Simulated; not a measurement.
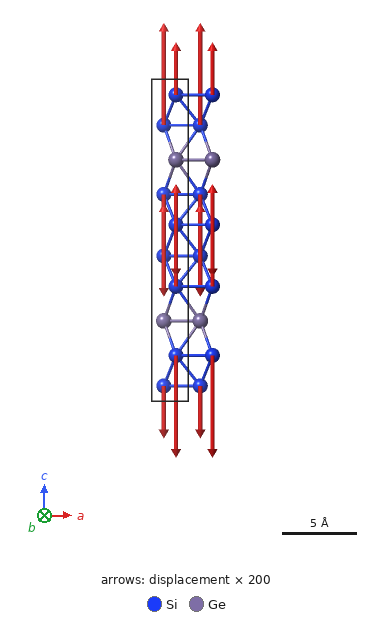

A relaxation of crystalline Si4Ge (a generated structure, set up in P6_3/mmc). The starting structure is drawn; red arrows show the displacements (the part carried along by the change of the cell is left out), magnified 200 times.

Style: ball-and-stick. Shown: the cell of the calculation, repeated 2 × 1 × 1 with one cell outlined, along the b axis.

All numbers below come from DFT PBE, scalar-relativistic, plane waves, PAW. (plane-wave cutoff 420 eV; k-point mesh 18 × 18 × 2; occupations gaussian; smearing width 0.1 eV; no spin polarisation; cell and atoms relaxed; force threshold 0.01 eV/Å; at most 80 steps)

Describe the change and its energy.

After 5 accepted moves (7 points after the start) the energy has fallen by 0.159 eV per cell of the calculation. Largest force component: 0.11 eV/Å at the start, 0.00025 eV/Å at the end. The pressure goes from 0.09 to 0.01 GPa. The line search rejected the trial step at point 5 of the run, counted from 0. The SCF was repeated once at an unchanged geometry on a basis and grid sized afresh for the cell, which shifted the energy by 1.0 meV per cell of the calculation at most. The largest moves relative to the cell, 0.035 Å, are those of Si atoms. Ge stays in place. Cell: a = b 2.863 → 2.782 Å (−2.8 %), c 21.918 → 23.190 Å (+5.8 %). Volume −0.1 %. Near-neighbour distances that change, for instance: Ge–Si 2.875 → 2.991 Å, Si–Si 2.863 → 2.782 Å, Ge–Ge 2.863 → 2.782 Å, Si–Si 2.648 → 2.701 Å. Among the angles between lasting bonds that change: Si–Si–Si 103.4° → 107.5°, Si–Si–Si 65.5° → 62.0°, Si–Si–Si 64.4° → 61.3°. The space group stays P6_3/mmc (No. 194).

The PBE cell relaxation behind this (10 atoms in its input) took 4.7 min of wall time on one thread of Arm Neoverse V1, with a peak memory of 0.62 GiB. Command: `dft run input.yaml --threads 1 --pin off --max-ram 2560MiB --backend cpu --events-out ev --progress --plain --runs-dir out`. The host was shared with other jobs. The program was a development build.
